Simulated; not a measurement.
Run report: Cu, single-point calculation

- system: Cu (1 atom in the cell)
- method: DFT, PBE, plane waves, PAW

The structure was made by a generator, so it may or may not be a known phase.

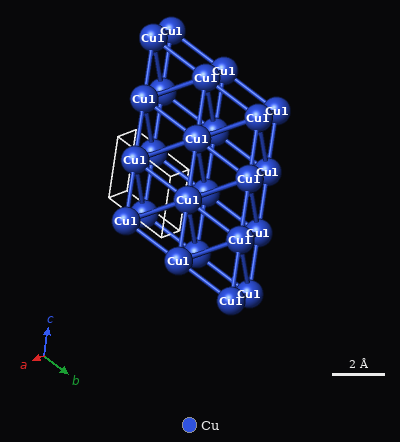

Figure 1. The input geometry (ball-and-stick view of the cell of the calculation, repeated 2 × 3 × 3, seen slightly off an axis; atoms are numbered from 1 in the order of the input). Near neighbours in the crystal (not all of them lie inside the picture): Cu has 12 Cu at 2.59 Å.

Input file
```yaml
crystal:
  lattice:
    - [-1.2961033645, 1.2961033645, 1.8320105231]
    - [1.2961033645, -1.2961033645, 1.8320105231]
    - [1.2961033645, 1.2961033645, -1.8320105231]
  atoms:
    - { symbol: Xx, position: [0.5, 0.5, 0.0] }
basis:
  ecutwfc: 420
kpoints:
  mp_grid: { grid: [30, 30, 30] }
hamiltonian:
  xc: pbe
scf:
  occupations: { method: gaussian, width: 0.1 }
  max_iter: 50
output:
  forces: true
  eigenvalues: true
  stress: true
```

Launch command:
```bash
dft run input.yaml --threads 1 --pin off --max-ram 2560MiB --backend cpu --events-out ev --progress --plain --runs-dir out
```

Log
```
Error: YAML parse error: error: line 7 column 17: `Xx` is not an element symbol (H … Og, case-exact)
 --> <input>:7:17
  |
5 |     - [1.2961033645, 1.2961033645, -1.8320105231]
6 |   atoms:
7 |     - { symbol: Xx, position: [0.5, 0.5, 0.0] }
  |                 ^ `Xx` is not an element symbol (H … Og, case-exact)
8 | basis:
9 |   ecutwfc: 420
  |
```

Outcome

- outcome: refused by the program
- space group (tolerance 0.01 Å): Fm-3m (225)
- hardware: 1 thread of Arm Neoverse V2, 24 GiB of memory available, shared host

A setting was made wrong on purpose: an unknown element (`crystal.atoms[0].symbol`). The program refused the input: “YAML parse error: error: line 7 column 17: `Xx` is not an element symbol (H … Og, case-exact) --> <input>:7:17 | 5 | - [1.2961033645, 1.2961033645, -1.8320105231] 6 | atoms: 7 | - { symbol: Xx, position: [0.5, 0.5, 0.0] } | ^ `Xx` is not an element symbol (H … Og, case-exact) 8 | basis: 9 | ecutwfc: 420 |”

Cost: the run behind this lasted 0.02 s of wall time on one thread of Arm Neoverse V2. The machine was shared, and the program was a development build.
